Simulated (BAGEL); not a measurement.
# MgHCl (SMILES [MgH][Cl]): FCI/STO-3G (density fitting with qzvpp-jkfit)

Aim: the energy change on altering one bond length of MgHCl at FCI/STO-3G (density fitting with qzvpp-jkfit), from 2 runs. 

The results are computed with BAGEL 1.2.2.

7 further runs of the same task are left out: 1 that didn't finish, 6 set aside as unsound or not needed. Runs told in other sessions of the task aren't counted.

### 1 The system as given

MgHCl: 3 atoms, total charge 0, spin state singlet. SMILES: `[MgH][Cl]`. The coordinates come from a PBE0-D4/def2-TZVP relaxation.

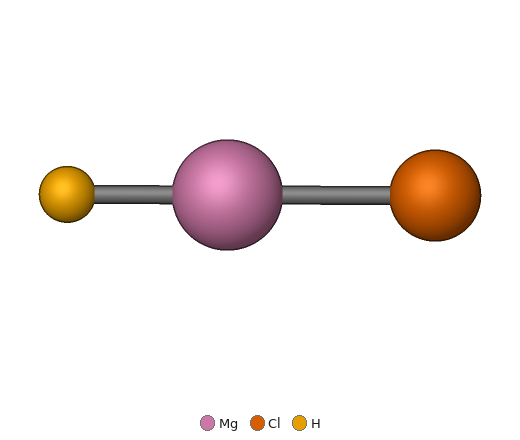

The structure, seen from a chosen angle (magnesium pink, chlorine orange, hydrogen amber).

### 2 The energy at FCI/STO-3G (density fitting with qzvpp-jkfit)

Input file job.json:

```json
{ "bagel" : [

{
  "title" : "molecule",
  "basis" : "sto-3g",
  "df_basis" : "qzvpp-jkfit",
  "angstrom" : true,
  "geometry" : [
    { "atom" : "Mg", "xyz" : [   -0.150000,   -0.002000,   -0.082600 ] },
    { "atom" : "Cl", "xyz" : [    1.766500,   -0.265500,    0.937500 ] },
    { "atom" : "H", "xyz" : [   -1.627500,    0.202700,   -0.868200 ] }
  ]
},
{
  "title" : "hf"
},
{
  "title" : "fci",
  "nstate" : 1,
  "ncore" : 6
}

]}
```

Launch:

```bash
BAGEL_NUM_THREADS=1 BAGEL job.json > job.out
```

Output:

```text
* using 1 threads per process

  ===============================================================
  ===============================================================

  *** Geometry ***

  { "atom" : "Mg", "xyz" : [     -0.283459,     -0.003779,     -0.156091 ] },
  { "atom" : "Cl", "xyz" : [      3.338201,     -0.501722,      1.771618 ] },
  { "atom" : "H", "xyz" : [     -3.075529,      0.383047,     -1.640660 ] },

  Number of auxiliary basis functions:      258

  Since a DF basis is specified, we compute 2- and 3-index integrals:
    o Being stored without compression. Storage requirement is 0.001 GB

  Number of basis functions:       19
  Number of electrons      :       30

    * METHOD: MOLECULE                             0.03

  *** RHF ***

  === Nuclear Repulsion ===
    55.4502018295

      * DIIS with orbital gradients will be used.

  === RHF iteration (sto-3g) ===
      0       -652.32038517          0.01577097           0.00
      1       -652.35760857          0.00288907           0.00
      2       -652.35895076          0.00060786           0.00
      3       -652.35903232          0.00005819           0.00
      4       -652.35903302          0.00000290           0.00
      5       -652.35903302          0.00000069           0.00
      6       -652.35903302          0.00000009           0.00
      7       -652.35903302          0.00000002           0.00
      8       -652.35903302          0.00000000           0.00
    * SCF iteration converged.

    * Permanent dipole moment:
           (    1.093429,    -0.148792,     0.582827) a.u.

    * METHOD: HF                                   0.04

  ---------------------------
        FCI calculation
  ---------------------------

  Performs exactly the same way as Knowles & Handy 1984 CPL

  o alpha-beta strings
      length:          1430
  o size of the space
      determinant space:  511225
      spin-adapted space: 143143

  o single displacement lists (alpha)
      length:         32175
  o single displacement lists (beta)
      length:         32175

     guess   0:   closed 111111111....        open .............

  === FCI iteration ===

      0  0      -652.35903302     5.12e-04      1.03
      1  0      -652.40197113     1.74e-04      1.01
      2  0      -652.40583292     4.94e-05      1.03
      3  0      -652.40608931     1.50e-05      1.00
      4  0      -652.40611887     5.52e-06      1.01
      5  0      -652.40612244     2.15e-06      1.00
      6  0      -652.40612287     6.25e-07      1.03
      7  0      -652.40612290     1.63e-07      1.06
      8  0      -652.40612290     5.02e-08      1.06
      9  0      -652.40612290     1.24e-08      1.07
     10  0      -652.40612290     4.22e-09      1.08
     11  0      -652.40612290     1.17e-09      1.05
     12  0      -652.40612290     3.05e-10      1.05
     13  0 *    -652.40612290     8.96e-11      0.97

     * ci vector, state   0, <S^2> = 0.0000
       222222222....     0.9843259484
       22222222.2...    -0.0881079507

    * METHOD: FCI                                 14.76

  ===============================================================
```

Wall time 15 s (1 thread of Intel Xeon 6975P-C (Granite Rapids), shared host); peak memory 0.86 GiB.

### 3 The distorted shape, same level

Input file fci.json:

```json
{ "bagel": [

{
  "title": "molecule",
  "basis": "sto-3g",
  "df_basis": "qzvpp-jkfit",
  "angstrom": true,
  "geometry": [
    { "atom": "Mg", "xyz": [   -1.108238,    0.129748,   -0.592644 ] },
    { "atom": "Cl", "xyz": [    1.766500,   -0.265500,    0.937500 ] },
    { "atom": "H", "xyz": [   -2.585738,    0.334448,   -1.378244 ] }
  ]
},
{ "title": "hf" },
{ "title": "fci", "nstate": 1, "ncore": 6 }

]}
```

Launch:

```bash
BAGEL_NUM_THREADS=1 BAGEL fci.json > fci.out
```

Output:

```text
* using 1 threads per process

  ===============================================================
  ===============================================================

  *** Geometry ***

  { "atom" : "Mg", "xyz" : [     -2.094266,      0.245188,     -1.119935 ] },
  { "atom" : "Cl", "xyz" : [      3.338201,     -0.501722,      1.771618 ] },
  { "atom" : "H", "xyz" : [     -4.886337,      0.632015,     -2.604504 ] },

  Number of auxiliary basis functions:      258

  Since a DF basis is specified, we compute 2- and 3-index integrals:
    o Being stored without compression. Storage requirement is 0.001 GB

  Number of basis functions:       19
  Number of electrons      :       30

    * METHOD: MOLECULE                             0.03

  *** RHF ***

  === Nuclear Repulsion ===
    38.4853504340

      * DIIS with orbital gradients will be used.

  === RHF iteration (sto-3g) ===
      0       -652.15966540          0.01616940           0.00
      1       -652.19870748          0.00385792           0.00
      2       -652.20291402          0.00102034           0.00
      3       -652.20322944          0.00007523           0.00
      4       -652.20323033          0.00001652           0.00
      5       -652.20323037          0.00000235           0.00
      6       -652.20323037          0.00000042           0.00
      7       -652.20323037          0.00000004           0.00
      8       -652.20323037          0.00000001           0.00
    * SCF iteration converged.

    * Permanent dipole moment:
           (    3.233143,    -0.443115,     1.721667) a.u.

    * METHOD: HF                                   0.04

  ---------------------------
        FCI calculation
  ---------------------------

  Performs exactly the same way as Knowles & Handy 1984 CPL

  o alpha-beta strings
      length:          1430
  o size of the space
      determinant space:  511225
      spin-adapted space: 143143

  o single displacement lists (alpha)
      length:         32175
  o single displacement lists (beta)
      length:         32175

     guess   0:   closed 111111111....        open .............

  === FCI iteration ===

      0  0      -652.20323037     4.94e-04      0.98
      1  0      -652.24576088     1.73e-04      0.98
      2  0      -652.25036209     6.02e-05      0.99
      3  0      -652.25099334     2.56e-05      1.00
      4  0      -652.25114464     1.53e-05      1.00
      5  0      -652.25117540     7.09e-06      0.99
      6  0      -652.25118150     2.78e-06      0.99
      7  0      -652.25118208     6.76e-07      1.15
      8  0      -652.25118212     1.61e-07      0.98
      9  0      -652.25118212     5.01e-08      0.99
     10  0      -652.25118212     1.90e-08      1.00
     11  0      -652.25118212     6.03e-09      1.00
     12  0      -652.25118212     1.21e-09      1.04
     13  0      -652.25118212     4.61e-10      1.07
     14  0      -652.25118212     1.61e-10      1.03
     15  0 *    -652.25118212     3.48e-11      0.93

     * ci vector, state   0, <S^2> = 0.0000
       222222222....     0.9757688293
       22222.2222...    -0.0960233324
       222222.222...    -0.0832941820
       22222.222b..a     0.0685213457
       22222.222a..b     0.0685213457
       22222.222...2    -0.0668426409
       222222b22a...    -0.0589661031
       222222a22b...    -0.0589661031

    * METHOD: FCI                                 16.45

  ===============================================================
```

Wall time 17 s (1 thread of Intel Xeon 6975P-C (Granite Rapids), shared host); peak memory 0.88 GiB.

### 4 Outcome

Level: FCI/STO-3G (density fitting with qzvpp-jkfit), 6 core orbitals frozen.

```
                                                           quantity          value
                                          first shape: total energy  -652.40612 Eh
                                      distorted shape: total energy  -652.25118 Eh
energy change with the Mg1–Cl2 bond stretched from 2.187 to 3.280 Å       4.216 eV
```

What this shows: With the Mg1–Cl2 bond stretched from 2.187 to 3.280 Å the energy rises by 4.22 eV (407 kJ/mol). The first shape isn't relaxed at this level, so the change isn't measured from a minimum. The minimal basis adds a large error of its own.
